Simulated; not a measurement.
# Zone-centre vibrations of Ti₂CO₂

A single layer of Ti₂CO₂ with a hexagonal cell, 4.4 Å from its lowest to its highest nuclei; a = 2.977 Å in the plane. Zone-centre modes computed with LDA by linear response (a plane-wave cutoff of 420 eV and 18 × 18 × 1 k-points). Each line is drawn with a width of 6 cm⁻¹, chosen for the plot; the lines are those of transverse modes.

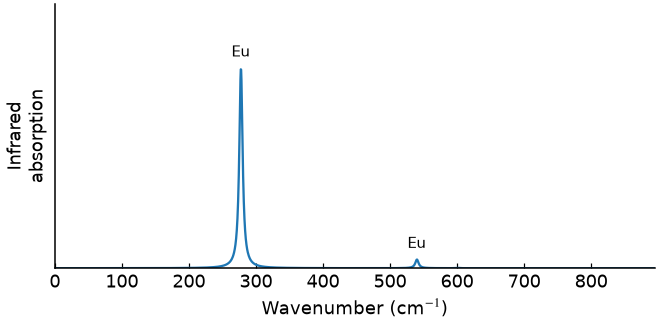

Of the 15 modes at the zone centre three are acoustic. The other 12 lie at eight frequencies. In the infrared spectrum the Eu mode at 277.6 cm⁻¹ stands out.

Measured cost: 5.5 min on 4 threads of Arm Neoverse V1, shared host (DFPT phonons, LDA, Ti2CO2, 5 atoms, k-mesh 18×18×1, cutoff 420 eV).
